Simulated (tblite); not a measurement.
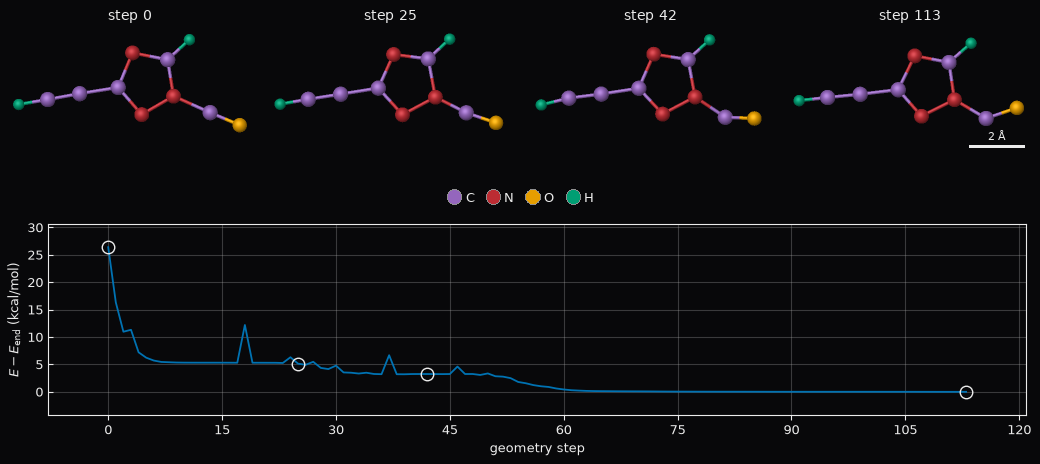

Frames of a relaxation of C5H2N3O (multiplicity 2), marked on the history of the run. A ball-and-stick model, seen face on.

Computed with GFN2-xTB geometry optimisation, gas phase in tblite 0.8.0. 

Describe the path.

After 113 geometry steps the energy has fallen by 26.4 kcal/mol. The atom that moves furthest after the best rigid fit is the O atom (0.65 Å). By element the largest moves are O 0.65 Å, C 0.26 Å, H 0.15 Å, N 0.14 Å. Near-neighbour distances that change, for instance: C–N 1.481 → 1.355 Å, C–N 1.317 → 1.283 Å, C–N 1.361 → 1.391 Å, C–H 1.078 → 1.049 Å. Among the angles between lasting bonds that change: N–C–O 178.7° → 130.4°, C–N–C 124.0° → 129.5°, C–N–N 100.7° → 104.6°. From step 0 to 25: the O atom moves most (0.16 Å), energy −21.2 kcal/mol. From step 25 to 42: a C atom moves most (0.24 Å), energy −1.90 kcal/mol. From step 42 to 113: the O atom moves most (0.44 Å), energy −3.25 kcal/mol.

| step | E − E(0), kcal/mol |
| --- | --- |
| 0 | 0.00 |
| 1 | -10.07 |
| 2 | -15.43 |
| 3 | -15.07 |
| 4 | -19.18 |
| 5 | -20.16 |
| 6 | -20.69 |
| 7 | -20.94 |
| 8 | -21.00 |
| 9 | -21.05 |
| 10 | -21.07 |
| 15 | -21.08 |
| 21 | -21.09 |
| 26 | -21.47 |
| 32 | -22.91 |
| 37 | -19.71 |
| 43 | -23.16 |
| 48 | -23.14 |
| 53 | -23.90 |
| 59 | -25.78 |
| 64 | -26.26 |
| 70 | -26.31 |
| 75 | -26.35 |
| 80 | -26.37 |
| 86 | -26.38 |
| 91 | -26.38 |
| 97 | -26.38 |
| 102 | -26.39 |
| 108 | -26.39 |
| 113 | -26.40 |

Cost: the GFN2-xTB geometry optimisation behind this (11 atoms in its input) took 1 s of wall time on one thread of Arm Neoverse N1, with a peak memory of 0.18 GiB. The host was shared with other jobs, which can slow a run.
